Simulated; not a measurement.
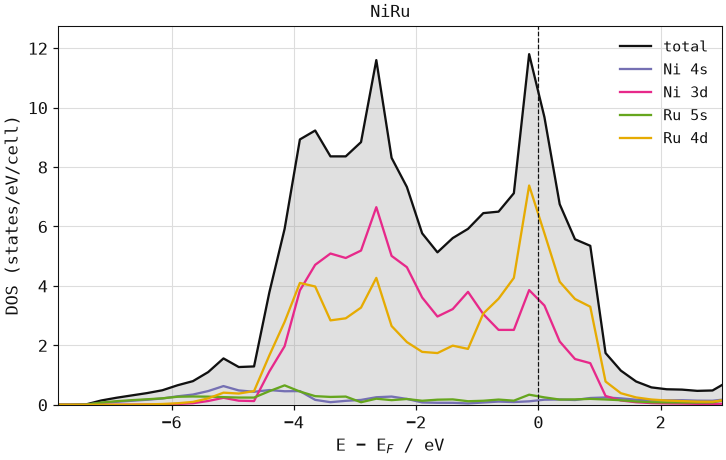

Describe the figure.

Density of states of NiRu, space group P6_3/mmc (No. 194), 4 atoms in the cell. Method: DFT with PBE, PAW plane waves, no spin polarisation, 10×10×7 k mesh, 420 eV cutoff, Fermi-Dirac smearing of 0.077 eV. Energies are counted from the Fermi level. The partial curves are projected on Löwdin-orthogonalised atomic shells.

It is a metal. The density of states at the Fermi level is about 11 per eV and cell (mean within 0.25 eV), or 2.7 per atom. By projected weight, the states within 0.3 eV of the Fermi level are Ru 4d (60 %) and Ni 3d (35 %). Over the range shown, the centre of the Ni 3d weight lies 2.0 eV below the Fermi level, and about 85 % of the shell is filled.

The run has no spin polarisation, so a magnetic state may lie lower. The structure was built from a prototype or by substitution, so it need not be a known phase. The cell is at −7 GPa in this functional.

Cost: the run behind this (4 atoms in its input) took 30 s of wall time on one thread (processor not recorded). The program was a development build.
